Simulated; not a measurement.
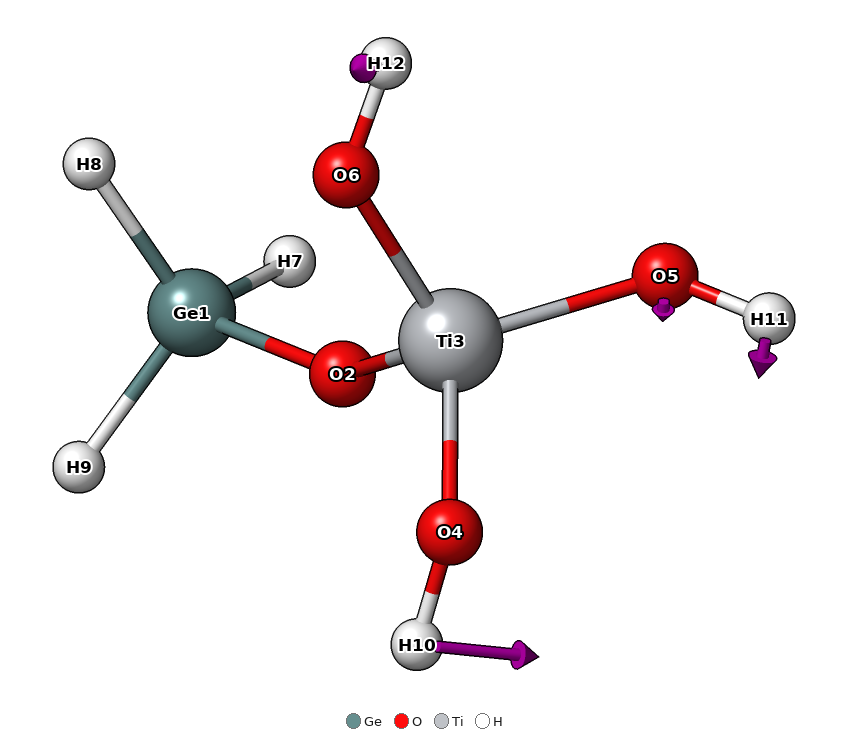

The arrows show one normal mode. The species is neutral and a spin singlet. Harmonic vibrations computed with RKS PBE0-D4/def2-TZVP at a stationary point of the same level.

### Estimate its harmonic wavenumber.

182 cm⁻¹; it is mode 6 of 30 counted from the lowest.

Timing: the PBE0-D4/def2-TZVP vibrational analysis behind this (12 atoms in its input) took 1.8 min on one NVIDIA H100 GPU, with 4 threads of AMD EPYC 7R13. The host and GPU were shared, and the program was a development build.
